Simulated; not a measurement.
## Run report: CmSi2, geometry relaxation (part 1 of 2)

CmSi2 (I4₁/amd, 6 atoms in the cell), computed with DFT PBE+U, scalar-relativistic, plane waves, PAW, Ueff = 4 eV on Cm f, spin-polarised.

Figures and captions count atoms from 1; the log counts them from 0 in places.

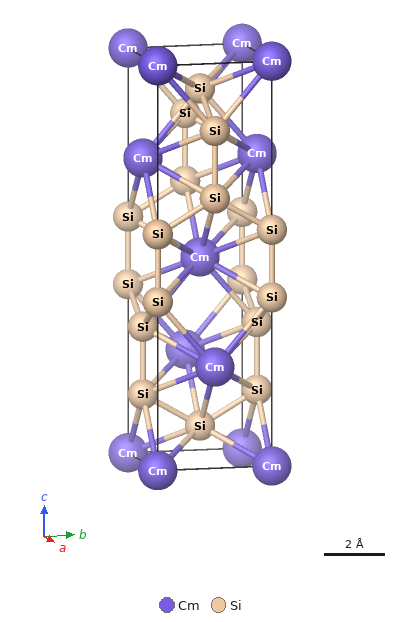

The structure as given in the input (ball-and-stick view of the cell 2 times as large as that of the calculation, set on its symmetry axes, seen slightly off an axis). Near neighbours in the crystal (not all of them lie inside the picture): Cm has 12 Si at 3.02 to 3.03 Å; Si has 6 Cm at 3.02 to 3.03 Å and 3 Si at 2.28 to 2.30 Å.

**The input**
```yaml
crystal:
  lattice:
    - [-1.9786566941, 1.9786566941, 6.8797404105]
    - [1.9786566941, -1.9786566941, 6.8797404105]
    - [1.9786566941, 1.9786566941, -6.8797404105]
  atoms:
    - { symbol: Cm, position: [0.0, 0.0, 0.0], spin: 7.52 }
    - { symbol: Cm, position: [0.75, 0.25, 0.5], spin: -7.52 }
    - { symbol: Si, position: [0.4165, 0.4165, 0.0] }
    - { symbol: Si, position: [0.1665, 0.6665, 0.5] }
    - { symbol: Si, position: [0.3335, 0.8335, 0.5] }
    - { symbol: Si, position: [0.5835, 0.5835, 0.0] }
basis:
  ecutwfc: 420
  ecutrho_ratio: 4
kpoints:
  mp_grid: { grid: [8, 8, 8] }
hamiltonian:
  xc: pbe
  hubbard: { sites: [{ species: Cm, l: f, u_eff: 4.0 }] }
scf:
  occupations: { method: gaussian, width: 0.05 }
  lower_state_search: "off"
output:
  forces: true
  stress: true
  eigenvalues: true
  populations: true
magnetization:
  spin_polarized: true
relax:
  f_tol: 0.015
  max_steps: 40
  cell: { stress_tol: 0.15, fix: [volume] }
checkpoint:
  read: start.run
  write: ck
  compress: false
  write_wavefunctions: false
  write_every: 100000
```

Launched with:
```bash
dft run input.yaml --threads 8 --pin off --max-ram 12288MiB --backend cpu --events-out ev --progress --plain --runs-dir out
```

**The program's output**
```
Warning: checkpoint.read: spin seed differs: saved 313ff194c62a…, current 2d2b20014210…; the loaded state replaces the seed-built initial guess (but the starting_ns of a DFT+U solve that opens without the state's occupation matrices), so the run may converge into the producing seed's basin, or, where the symmetry group that follows from this deck's starting moments and starting_ns does not hold the saved magnetisation, lose that magnetisation at its first build. Where atoms have moved since the state was saved, this difference can also decide whether moments are moved with them. A self-consistent run of this deck without the state starts from its starting moments and, under a DFT+U term, its starting_ns
basis.fft_grid_basis auto: the FFT boxes are laid along the combinations [[1, 0, 1], [0, 1, 1], [0, 0, 1]] of the cell's own vectors, 3.957, 3.957 and 7.427 Å long. The dense box has 27×27×50 points. Along the cell's own vectors, as sized, it would have 50×50×50, 3.43 times as many. Of the 8 symmetry operations that the crystal satisfies within crystal.symmetry.tolerance (time reversal apart; of a slab, those that keep its plane) the dense box along the cell's own vectors carries 8, and the one as laid loses 6 of those. basis.fft_grid_basis: typed keeps the cell's own vectors: state it where this run's energies or levels are differenced outside the engine with another run's, or held beside a run that keeps those vectors.
Cm: projections on atomic orbitals take those of the free atom [Xe 4f14 5d10] 5f7 6s2 6p6 6d1 7s2, of charge +0.00 (hamiltonian.pseudopotentials.projection_atoms); the dataset's partial waves leave at most 1.5e-4 of an orbital's norm unspanned inside its sphere
Si: projections on atomic orbitals take those of the free atom [Ne] 3s2 3p2, of charge +0.00 (hamiltonian.pseudopotentials.projection_atoms); the dataset's partial waves leave at most 6.1e-8 of an orbital's norm unspanned inside its sphere
Engine: dft, aarch64-unknown-linux-gnu
Pseudopotentials: kind: paw
Pseudopotential: Cm, paw, valence charge 18, recommended cutoff 420 eV (normal), Cm.paw
Pseudopotential: Si, paw, valence charge 4, recommended cutoff 420 eV (normal), Si.paw
Functional definition: PBE
  parameter kappa = 0.804
  parameter beta = 0.06672455060314922
  exchange = pbe_x(kappa = kappa, mu = beta*pi^2/3)
  correlation = pbe_c(beta = beta)
Crystal: 6 atoms, lattice volume = 107.739 Å³
Basis set: ecut = 420 eV, 2155 PW (Γ), FFT grids on a1+a3, a2+a3, a3, exchange–correlation on 54×54×100 points (8 copies of the dense FFT grid, shifted against one another)
Bands: 41, of which v1, the nominal top of the filled ones, is band 26 counted from 1 (25 counted from 0)
Symmetry: 8 space group operations
Space group: I-4m2 (ITA 119), of the structure as read, at distance tolerance 4.8e-5 Å
Magnetic group: BNS 141.558 (UNI 1218), of the structure as read, at distance tolerance 4.8e-5 Å
k-points: 59 of 512 (time reversal used)
Non-local potential: Cm, projectors of the file, l = 0: 3, l = 1: 2, l = 2: 2, l = 3: 3
Non-local potential: Si, projectors of the file, l = 0: 2, l = 1: 2, l = 2: 2
PAW form: soft (Blöchl's): semilocal exchange-correlation on the pseudo side does not see the compensation charge
PAW one-centre angular grid: Cm, 590 points (default); XC on 64 Gauss nodes
PAW one-centre angular grid: Si, 110 points (default); XC on 64 Gauss nodes
Initial density: read from a saved state, or passed on in memory by an earlier SCF of this step, an earlier step, the calling program or the single point that the run made first
Starting moments: Σ|m| = 15.04 μB on 2 of 6 sites; this step starts from the density that it was given
Initial wavefunctions: pseudopotential atomic-orbital guess
Functional: x = pbe(κ = 0.804, μ = 0.2195149727645171), c = pbe(β = 0.06672455060314922)
iter 1 solved again at ethr=1.59e-7 eV; its pass at ethr=3.10e-3 eV (dr2=8.28e-5 eV) is discarded
SCF iter   1: F=—  HF=-34933.615254 eV  |F-HF|=—  |Δ(HF+E_count)|=         —  Δρ=3.22e-6 (↑3.22e-6 ↓3.22e-6)  dr2=3.97e-8  dr2_m=2.06e-9  M=-0.000 μB ∫|m|=14.501 μB  β_m=0.30  ethr=1.59e-7  ⟨swp⟩=3.0  Hψ=35247  notcnv=0
eigensolver tolerance schedule: the retry pair's looser diagonalisation over-reported the residual by 2085.74 of it (diagonalisation noise at 0.12 of the residual, at the tolerance the schedule requests for it); recorded, not acted on — ethr = c·dr2/N_el stays at c = 1.0e-1
preconditioner: auto → Kerker (q_TF=auto, 2.416 Å⁻¹)  [metal: Δε(μ)=0.020 eV  Ē_g=11.739 eV  σ=0.050 eV  W_gap=0.22  n_scr=24 (ndim 8)  ℏωp=24.8 eV  f_vac=0.000  D(μ)=3.20/eV (n_scr^D=24)]
spin=Collinear: Kerker preconditioning applied to the charge; magnetization (m = ρ↑ − ρ↓) channel mixes plain (no charge-response kernel on spin).
SCF iter   2: F=-34933.615254 eV  HF=-34933.615254 eV  |F-HF|=5.64e-9  |Δ(HF+E_count)|=   1.87e-8  Δρ=2.49e-6 (↑2.49e-6 ↓2.48e-6)  dr2=2.29e-8  dr2_m=1.25e-9  M=-0.000 μB ∫|m|=14.501 μB  ethr=7.63e-11  ⟨swp⟩=7.6  Hψ=17440  notcnv=0
SCF 1 converged in 2 iterations: F = -34933.615254 eV  dr2 = 2.29e-8
  greatest PAW one-centre occupation: 0.994 electrons in one spin orbital (limit 2), on the Cm atom at site 0 (counted from 0), in its partial waves of l = 0
relax step   1: F+E_penalty+E_count = -34933.61525369 eV  Δ(F+E_penalty+E_count) = +0.000e0 eV  max|allowed force component| = 1.019e-2 eV/Å  Δτ_max = 0.0000 Å  P = +11.289 GPa  Ω = 107.739 Å³  fix = [volume]  reactions: volume +11.289 GPa  (2 SCF iters, dr2 threshold 1.00e-7 eV, accepted)
Basis set: ecut = 420 eV, 2147 PW (Γ), FFT grids on a1+a3, a2+a3, a3, exchange–correlation on 54×54×100 points (8 copies of the dense FFT grid, shifted against one another)
Initial density: handed on by an earlier stage of this run
Initial wavefunctions: those handed on with the density
iter 1 solved again at ethr=2.11e-6 eV; its pass at ethr=3.10e-3 eV (dr2=1.10e-3 eV) is discarded
SCF iter   1: F=—  HF=-34933.619601 eV  |F-HF|=—  |Δ(HF+E_count)|=         —  Δρ=7.95e-4 (↑7.95e-4 ↓7.95e-4)  dr2=1.20e-3  dr2_m=4.27e-4  M=0.000 μB ∫|m|=14.510 μB  β_m=0.30  ethr=2.11e-6  ⟨swp⟩=2.6  Hψ=21995  notcnv=0
preconditioner: auto → Kerker (q_TF=auto, 2.416 Å⁻¹)  [metal: Δε(μ)=0.024 eV  Ē_g=11.737 eV  σ=0.050 eV  W_gap=0.27  n_scr=24 (ndim 8)  ℏωp=24.8 eV  f_vac=0.000  D(μ)=3.45/eV (n_scr^D=24)]
spin=Collinear: Kerker preconditioning applied to the charge; magnetization (m = ρ↑ − ρ↓) channel mixes plain (no charge-response kernel on spin).
SCF iter   2: F=—  HF=-34933.619650 eV  |F-HF|=—  |Δ(HF+E_count)|=   4.91e-5  Δρ=5.91e-4 (↑5.91e-4 ↓5.91e-4)  dr2=7.02e-4  dr2_m=2.32e-4  M=-0.000 μB ∫|m|=14.511 μB  β_m=0.65  ethr=2.11e-6  ⟨swp⟩=1.0  Hψ=4838  notcnv=0
SCF iter   3: F=—  HF=-34933.619662 eV  |F-HF|=—  |Δ(HF+E_count)|=   1.16e-5  Δρ=5.01e-5 (↑4.99e-5 ↓5.01e-5)  dr2=9.91e-6  dr2_m=9.58e-7  M=0.000 μB ∫|m|=14.513 μB  β_m=0.82  ethr=1.35e-6  ⟨swp⟩=2.0  Hψ=7538  notcnv=0
SCF iter   4: F=—  HF=-34933.619662 eV  |F-HF|=—  |Δ(HF+E_count)|=   1.15e-7  Δρ=1.60e-5 (↑1.59e-5 ↓1.60e-5)  dr2=1.27e-6  dr2_m=5.20e-8  M=-0.000 μB ∫|m|=14.513 μB  β_m=0.91  ethr=1.90e-8  ⟨swp⟩=2.4  Hψ=7329  notcnv=0
SCF iter   5: F=-34933.619662 eV  HF=-34933.619662 eV  |F-HF|=3.81e-9  |Δ(HF+E_count)|=   6.89e-8  Δρ=3.25e-6 (↑3.08e-6 ↓3.25e-6)  dr2=4.39e-8  dr2_m=1.25e-9  M=-0.000 μB ∫|m|=14.513 μB  ethr=1.15e-9  ⟨swp⟩=6.0  Hψ=19870  notcnv=0
SCF 2 converged in 5 iterations: F = -34933.619662 eV  dr2 = 4.39e-8
relax step   2: F+E_penalty+E_count = -34933.61966180 eV  Δ(F+E_penalty+E_count) = -4.408e-3 eV  max|allowed force component| = 3.408e-2 eV/Å  Δτ_max = 0.0038 Å  P = +11.262 GPa  Ω = 107.739 Å³  energy of the carried Pulay correction = -4.832e-7 eV  fix = [volume]  reactions: volume +11.262 GPa  (5 SCF iters, dr2 threshold 6.00e-7 eV, accepted)
Basis set: ecut = 420 eV, 2139 PW (Γ), FFT grids on a1+a3, a2+a3, a3, exchange–correlation on 54×54×100 points (8 copies of the dense FFT grid, shifted against one another)
iter 1 solved again at ethr=1.93e-5 eV; its pass at ethr=3.10e-3 eV (dr2=1.00e-2 eV) is discarded
SCF iter   1: F=—  HF=-34933.614445 eV  |F-HF|=—  |Δ(HF+E_count)|=         —  Δρ=3.23e-3 (↑3.23e-3 ↓3.23e-3)  dr2=1.05e-2  dr2_m=7.59e-3  M=-0.000 μB ∫|m|=14.565 μB  β_m=0.30  ethr=1.93e-5  ⟨swp⟩=2.8  Hψ=26672  notcnv=0
preconditioner: auto → Kerker (q_TF=auto, 2.416 Å⁻¹)  [metal: Δε(μ)=0.029 eV  Ē_g=11.735 eV  σ=0.050 eV  W_gap=0.31  n_scr=24 (ndim 8)  ℏωp=24.8 eV  f_vac=0.000  D(μ)=3.75/eV (n_scr^D=32)]
spin=Collinear: Kerker preconditioning applied to the charge; magnetization (m = ρ↑ − ρ↓) channel mixes plain (no charge-response kernel on spin).
SCF iter   2: F=—  HF=-34933.616531 eV  |F-HF|=—  |Δ(HF+E_count)|=   2.09e-3  Δρ=2.39e-3 (↑2.39e-3 ↓2.39e-3)  dr2=6.35e-3  dr2_m=4.03e-3  M=-0.000 μB ∫|m|=14.568 μB  β_m=0.65  ethr=1.93e-5  ⟨swp⟩=1.0  Hψ=4838  notcnv=0
SCF iter   3: F=—  HF=-34933.618422 eV  |F-HF|=—  |Δ(HF+E_count)|=   1.89e-3  Δρ=1.59e-4 (↑1.59e-4 ↓1.59e-4)  dr2=8.24e-5  dr2_m=1.04e-5  M=-0.000 μB ∫|m|=14.578 μB  β_m=0.81  ethr=1.22e-5  ⟨swp⟩=2.0  Hψ=7770  notcnv=0
SCF iter   4: F=—  HF=-34933.618430 eV  |F-HF|=—  |Δ(HF+E_count)|=   8.06e-6  Δρ=5.90e-5 (↑5.88e-5 ↓5.90e-5)  dr2=1.43e-5  dr2_m=7.90e-7  M=-0.000 μB ∫|m|=14.579 μB  β_m=0.84  ethr=1.58e-7  ⟨swp⟩=2.2  Hψ=7757  notcnv=0
SCF iter   5: F=—  HF=-34933.618429 eV  |F-HF|=—  |Δ(HF+E_count)|=   1.19e-6  Δρ=1.85e-5 (↑1.84e-5 ↓1.85e-5)  dr2=1.37e-6  dr2_m=6.69e-8  M=-0.000 μB ∫|m|=14.580 μB  β_m=0.79  ethr=2.75e-8  ⟨swp⟩=2.0  Hψ=7688  notcnv=0  defer=2
SCF iter   6: F=-34933.618429 eV  HF=-34933.618429 eV  |F-HF|=7.46e-9  |Δ(HF+E_count)|=   1.92e-7  Δρ=5.93e-6 (↑5.93e-6 ↓5.93e-6)  dr2=1.62e-7  dr2_m=2.74e-9  M=-0.000 μB ∫|m|=14.580 μB  ethr=1.15e-9  ⟨swp⟩=6.4  Hψ=21389  notcnv=0
SCF 3 converged in 6 iterations: F = -34933.618429 eV  dr2 = 1.62e-7
relax step   3: F+E_penalty+E_count = -34933.61842886 eV  Δ(F+E_penalty+E_count) = +1.233e-3 eV  max|allowed force component| = 2.319e-1 eV/Å  Δτ_max = 0.0022 Å  P = +11.143 GPa  Ω = 107.739 Å³  energy of the carried Pulay correction = -2.554e-6 eV  fix = [volume]  (6 SCF iters, dr2 threshold 6.00e-7 eV, rejected (line search))
iter 1 solved again at ethr=6.21e-6 eV; its pass at ethr=3.10e-3 eV (dr2=3.23e-3 eV) is discarded
SCF iter   1: F=—  HF=-34933.623513 eV  |F-HF|=—  |Δ(HF+E_count)|=         —  Δρ=1.72e-3 (↑1.72e-3 ↓1.72e-3)  dr2=3.24e-3  dr2_m=2.07e-3  M=0.000 μB ∫|m|=14.548 μB  β_m=0.30  ethr=6.21e-6  ⟨swp⟩=2.5  Hψ=26533  notcnv=0
preconditioner: auto → Kerker (q_TF=auto, 2.416 Å⁻¹)  [metal: Δε(μ)=0.015 eV  Ē_g=11.731 eV  σ=0.050 eV  W_gap=0.17  n_scr=24 (ndim 8)  ℏωp=24.8 eV  f_vac=0.000  D(μ)=3.92/eV (n_scr^D=32)]
spin=Collinear: Kerker preconditioning applied to the charge; magnetization (m = ρ↑ − ρ↓) channel mixes plain (no charge-response kernel on spin).
SCF iter   2: F=—  HF=-34933.623957 eV  |F-HF|=—  |Δ(HF+E_count)|=   4.44e-4  Δρ=1.27e-3 (↑1.27e-3 ↓1.27e-3)  dr2=1.94e-3  dr2_m=1.09e-3  M=0.000 μB ∫|m|=14.547 μB  β_m=0.65  ethr=6.21e-6  ⟨swp⟩=1.0  Hψ=4838  notcnv=0
SCF iter   3: F=—  HF=-34933.624357 eV  |F-HF|=—  |Δ(HF+E_count)|=   4.01e-4  Δρ=7.41e-5 (↑7.41e-5 ↓7.39e-5)  dr2=1.44e-5  dr2_m=2.04e-6  M=0.000 μB ∫|m|=14.541 μB  β_m=0.79  ethr=3.74e-6  ⟨swp⟩=2.0  Hψ=7512  notcnv=0
SCF iter   4: F=—  HF=-34933.624359 eV  |F-HF|=—  |Δ(HF+E_count)|=   1.34e-6  Δρ=2.58e-5 (↑2.56e-5 ↓2.58e-5)  dr2=2.45e-6  dr2_m=1.06e-7  M=0.000 μB ∫|m|=14.541 μB  β_m=0.90  ethr=2.76e-8  ⟨swp⟩=2.3  Hψ=7967  notcnv=0
SCF iter   5: F=—  HF=-34933.624360 eV  |F-HF|=—  |Δ(HF+E_count)|=   1.46e-6  Δρ=8.64e-6 (↑8.41e-6 ↓8.64e-6)  dr2=2.23e-7  dr2_m=1.93e-8  M=0.000 μB ∫|m|=14.540 μB  β_m=0.80  ethr=4.70e-9  ⟨swp⟩=2.0  Hψ=7510  notcnv=0
SCF iter   6: F=—  HF=-34933.624360 eV  |F-HF|=—  |Δ(HF+E_count)|=   5.88e-8  Δρ=2.13e-6 (↑2.13e-6 ↓2.13e-6)  dr2=1.79e-8  dr2_m=3.75e-10  M=0.000 μB ∫|m|=14.540 μB  β_m=0.90  ethr=4.28e-10  ⟨swp⟩=2.0  Hψ=7608  notcnv=0
SCF iter   7: F=—  HF=-34933.624360 eV  |F-HF|=—  |Δ(HF+E_count)|=   4.62e-9  Δρ=4.44e-7 (↑4.35e-7 ↓4.44e-7)  dr2=8.71e-10  dr2_m=1.35e-11  M=0.000 μB ∫|m|=14.540 μB  β_m=0.95  ethr=3.43e-11  ⟨swp⟩=2.0  Hψ=7209  notcnv=0
SCF iter   8: F=-34933.624360 eV  HF=-34933.624360 eV  |F-HF|=2.91e-11  |Δ(HF+E_count)|=  1.02e-10  Δρ=1.49e-7 (↑1.23e-7 ↓1.49e-7)  dr2=6.10e-11  dr2_m=2.78e-12  M=0.000 μB ∫|m|=14.540 μB  ethr=1.04e-12  ⟨swp⟩=4.3  Hψ=14529  notcnv=0
SCF 4 converged in 8 iterations: F = -34933.624360 eV  dr2 = 6.10e-11
relax step   4: F+E_penalty+E_count = -34933.62436019 eV  Δ(F+E_penalty+E_count) = -4.698e-3 eV  max|allowed force component| = 4.694e-2 eV/Å  Δτ_max = 0.0057 Å  P = +11.175 GPa  Ω = 107.739 Å³  energy of the carried Pulay correction = -1.478e-6 eV  fix = [volume]  reactions: volume +11.175 GPa  (8 SCF iters, accepted)
Basis set: ecut = 420 eV, 2123 PW (Γ), FFT grids on a1+a3, a2+a3, a3, exchange–correlation on 54×54×100 points (8 copies of the dense FFT grid, shifted against one another)
iter 1 solved again at ethr=3.28e-7 eV; its pass at ethr=3.10e-3 eV (dr2=1.70e-4 eV) is discarded
SCF iter   1: F=—  HF=-34933.624830 eV  |F-HF|=—  |Δ(HF+E_count)|=         —  Δρ=4.77e-4 (↑4.77e-4 ↓4.77e-4)  dr2=2.23e-4  dr2_m=1.65e-4  M=-0.000 μB ∫|m|=14.550 μB  β_m=0.30  ethr=3.28e-7  ⟨swp⟩=3.1  Hψ=24181  notcnv=0
preconditioner: auto → Kerker (q_TF=auto, 2.416 Å⁻¹)  [metal: Δε(μ)=0.009 eV  Ē_g=11.730 eV  σ=0.050 eV  W_gap=0.10  n_scr=24 (ndim 8)  ℏωp=24.8 eV  f_vac=0.000  D(μ)=3.82/eV (n_scr^D=32)]
spin=Collinear: Kerker preconditioning applied to the charge; magnetization (m = ρ↑ − ρ↓) channel mixes plain (no charge-response kernel on spin).
SCF iter   2: F=—  HF=-34933.624876 eV  |F-HF|=—  |Δ(HF+E_count)|=   4.67e-5  Δρ=3.52e-4 (↑3.52e-4 ↓3.52e-4)  dr2=1.35e-4  dr2_m=8.70e-5  M=-0.000 μB ∫|m|=14.550 μB  β_m=0.65  ethr=3.28e-7  ⟨swp⟩=1.0  Hψ=4838  notcnv=0
SCF iter   3: F=—  HF=-34933.624921 eV  |F-HF|=—  |Δ(HF+E_count)|=   4.44e-5  Δρ=2.14e-5 (↑2.14e-5 ↓2.11e-5)  dr2=1.39e-6  dr2_m=1.65e-7  M=-0.000 μB ∫|m|=14.552 μB  β_m=0.82  ethr=2.60e-7  ⟨swp⟩=2.0  Hψ=7773  notcnv=0
SCF iter   4: F=—  HF=-34933.624921 eV  |F-HF|=—  |Δ(HF+E_count)|=   2.98e-7  Δρ=6.76e-6 (↑6.63e-6 ↓6.76e-6)  dr2=1.87e-7  dr2_m=8.58e-9  M=-0.000 μB ∫|m|=14.552 μB  β_m=0.91  ethr=2.65e-10  ⟨swp⟩=6.3  Hψ=20933  notcnv=0
SCF iter   5: F=-34933.624921 eV  HF=-34933.624921 eV  |F-HF|=2.14e-8  |Δ(HF+E_count)|=   1.20e-8  Δρ=2.84e-6 (↑2.55e-6 ↓2.84e-6)  dr2=2.28e-8  dr2_m=1.90e-9  M=-0.000 μB ∫|m|=14.552 μB  ethr=2.65e-10  ⟨swp⟩=5.0  Hψ=17549  notcnv=0
SCF 5 converged in 5 iterations: F = -34933.624921 eV  dr2 = 2.28e-8
relax step   5: F+E_penalty+E_count = -34933.62492100 eV  Δ(F+E_penalty+E_count) = -5.608e-4 eV  max|allowed force component| = 4.923e-3 eV/Å  Δτ_max = 0.0005 Å  P = +11.138 GPa  Ω = 107.739 Å³  energy of the carried Pulay correction = -1.783e-6 eV  fix = [volume]  reactions: volume +11.138 GPa  (5 SCF iters, dr2 threshold 1.38e-7 eV, accepted)
Basis set: ecut = 420 eV, 2123 PW (Γ), FFT grids on a1+a3, a2+a3, a3, exchange–correlation on 54×54×108 points (8 copies of the dense FFT grid, shifted against one another)
Initial wavefunctions: pseudopotential atomic-orbital guess (no wavefunctions were taken with the density)
iter 1 solved again at ethr=1.32e-7 eV; its pass at ethr=3.10e-3 eV (dr2=6.89e-5 eV) is discarded
SCF iter   1: F=—  HF=-34933.625031 eV  |F-HF|=—  |Δ(HF+E_count)|=         —  Δρ=2.64e-5 (↑2.63e-5 ↓2.64e-5)  dr2=1.37e-7  dr2_m=4.13e-7  M=-0.000 μB ∫|m|=14.552 μB  β_m=0.30  ethr=1.32e-7  ⟨swp⟩=3.0  Hψ=35250  notcnv=0
preconditioner: auto → Kerker (q_TF=auto, 2.416 Å⁻¹)  [metal: Δε(μ)=0.008 eV  Ē_g=11.730 eV  σ=0.050 eV  W_gap=0.09  n_scr=24 (ndim 8)  ℏωp=24.8 eV  f_vac=0.000  D(μ)=3.81/eV (n_scr^D=32)]
spin=Collinear: Kerker preconditioning applied to the charge; magnetization (m = ρ↑ − ρ↓) channel mixes plain (no charge-response kernel on spin).
SCF iter   2: F=—  HF=-34933.625031 eV  |F-HF|=—  |Δ(HF+E_count)|=   7.04e-7  Δρ=1.91e-5 (↑1.91e-5 ↓1.91e-5)  dr2=7.88e-8  dr2_m=2.17e-7  M=-0.000 μB ∫|m|=14.552 μB  β_m=0.65  ethr=2.64e-10  ⟨swp⟩=2.3  Hψ=7790  notcnv=0
SCF iter   3: F=—  HF=-34933.625032 eV  |F-HF|=—  |Δ(HF+E_count)|=   5.92e-7  Δρ=7.85e-7 (↑7.85e-7 ↓7.77e-7)  dr2=2.07e-9  dr2_m=2.09e-10  M=-0.000 μB ∫|m|=14.552 μB  β_m=0.74  ethr=1.52e-10  ⟨swp⟩=2.0  Hψ=7912  notcnv=0
SCF iter   4: F=-34933.625032 eV  HF=-34933.625032 eV  |F-HF|=6.55e-11  |Δ(HF+E_count)|=  4.37e-11  Δρ=2.67e-7 (↑2.43e-7 ↓2.67e-7)  dr2=2.09e-10  dr2_m=1.73e-11  M=-0.000 μB ∫|m|=14.552 μB  ethr=1.04e-12  ⟨swp⟩=4.9  Hψ=15855  notcnv=0
SCF 6 converged in 4 iterations: F = -34933.625032 eV  dr2 = 2.09e-10
relax step   6: F+E_penalty+E_count = -34933.62503183 eV  Δ(F+E_penalty+E_count) = -1.108e-4 eV  max|allowed force component| = 4.762e-3 eV/Å  Δτ_max = 0.0000 Å  P = +11.140 GPa  Ω = 107.739 Å³  fix = [volume]  reactions: volume +11.140 GPa  stress off target by 3.01e-2 GPa on what of the cell is left free  SCF on the basis re-selected at this cell (its energy is not comparable with the rows above)  (4 SCF iters)
```

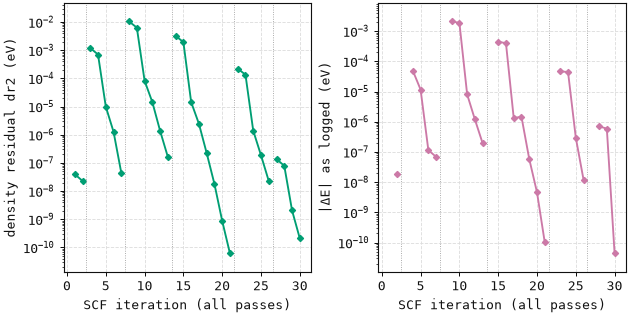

Convergence of the self-consistent field: density residual dr2 and size of the energy change against the SCF iteration. The dotted lines part the SCF passes of the relaxation: geometry steps, rejected trials and re-solves on a re-selected basis. The 6 passes take 2 to 8 iterations each, 30 in all.

Time and hardware: the PBE+U fixed-volume relaxation behind this (6 atoms in its input) took 47 s (wall time) on 8 threads of Arm Neoverse V1, with a peak memory of 0.92 GiB. The host was shared, and the program was a development build.
